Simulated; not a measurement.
**KMgPd3: what a guessed cell relaxes into**

The task: take a trial cell of KMgPd3 to zero force and stress.

Program: an electronic-structure code. Level of theory: DFT PBE, scalar-relativistic, plane waves, PAW. These are calculated values, not measurements.

## Step 1: Starting point

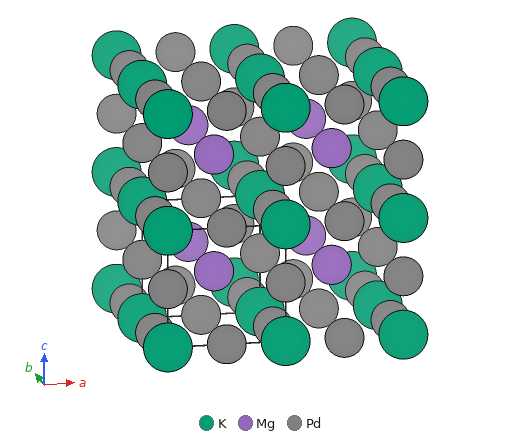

Start, viewed slightly off an axis; potassium teal, magnesium purple, palladium grey. 2×2×2 cells are drawn. Atoms on the faces are drawn again on the opposite ones.

As a file:

```
K Mg Pd
1.0
     4.63321    0.00000    0.00000
     0.00000    4.63321    0.00000
     0.00000    0.00000    4.63321
K Mg Pd
1 1 3
Cartesian
  0.0000 0.0000 0.0000
  2.3166 2.3166 2.3166
  2.3166 0.0000 0.0000
  0.0000 2.3166 0.0000
  0.0000 0.0000 2.3166
```

Recipe of the guess: random cell by space group and Wyckoff sites (Pm-3m, No. 221). Its size is a rough estimate.

## Step 2: A first look at the guess

input.yaml reads:

```yaml
crystal:
  lattice:
    - [4.63321255, 0.0, 0.0]
    - [0.0, 4.63321255, 0.0]
    - [0.0, 0.0, 4.63321255]
  atoms:
    - { symbol: K, position: [0.0, 0.0, 0.0] }
    - { symbol: Mg, position: [0.5, 0.5, 0.5] }
    - { symbol: Pd, position: [0.5, 0.0, 0.0] }
    - { symbol: Pd, position: [0.0, 0.5, 0.0] }
    - { symbol: Pd, position: [0.0, 0.0, 0.5] }
basis:
  ecutwfc: 420
kpoints:
  mp_grid: { grid: [4, 4, 4] }
hamiltonian:
  xc: pbe
scf:
  occupations: { method: gaussian, width: 0.1 }
  lower_state_search: "off"
output:
  forces: true
  stress: true
  eigenvalues: true
```

The run is started by

```
dft run input.yaml --threads 1 --pin off --max-ram 2560MiB --backend cpu --events-out ev --progress --plain --runs-dir out
```

The program printed, cut to the lines that bear on the results:

```text
Warning: RAYON_NUM_THREADS=1 ignored (pool sized by the plan → 1); use --threads N
[...]
Pseudopotentials: kind: paw
Pseudopotential: K, paw, valence charge 9, recommended cutoff 420 eV (normal), K.paw
Pseudopotential: Mg, paw, valence charge 10, recommended cutoff 420 eV (normal), Mg.paw
Pseudopotential: Pd, paw, valence charge 18, recommended cutoff 420 eV (normal), Pd.paw
Functional definition: PBE
[...]
Crystal: 5 atoms, lattice volume = 99.460 Å³
Basis set: ecut = 420 eV, 1935 PW (Γ), exchange–correlation on 64×64×64 points (8 copies of the dense FFT grid, shifted against one another)
Bands: 44, of which v1, the nominal top of the filled ones, is band 37 counted from 1 (36 counted from 0)
Symmetry: 48 space group operations
[...]
SCF converged after 8 iterations
Free energy (F): -24374.125307 eV
[...]
E sigma→0 (E₀):  -24374.124740 eV
Entropy (-TS):   -0.001134 eV (-0.227 meV/atom)
Fermi energy:    11.444662 eV
[...]
--- Forces (eV/Å), atoms counted from 1 ---
  atom   1  K     -0.00000000     0.00000000     0.00000000
  atom   2  Mg     0.00000000     0.00000000    -0.00000000
  atom   3  Pd    -0.00000000    -0.00000000    -0.00000000
  atom   4  Pd     0.00000000    -0.00000000     0.00000000
  atom   5  Pd     0.00000000     0.00000000     0.00000000
[...]
--- Stress (GPa, compression-positive) ---
       12.690479       0.000000       0.000000
       -0.000000      12.690479       0.000000
        0.000000       0.000000      12.690479
  P = ⅓ Tr σ = 12.6905 GPa (126.905 kbar)
--- Band table (eV; the first three rows and the last of 10) ---
[...]
```

Wall time 2.3 s (1 thread of Arm Neoverse V2, shared host); peak memory 0.34 GiB.

From the probe: pressure 12.7 GPa, largest force 0.00 eV/Å, gap on this mesh none (metal). A cheap, loose relaxation comes first.

[end of part 1 of 3]
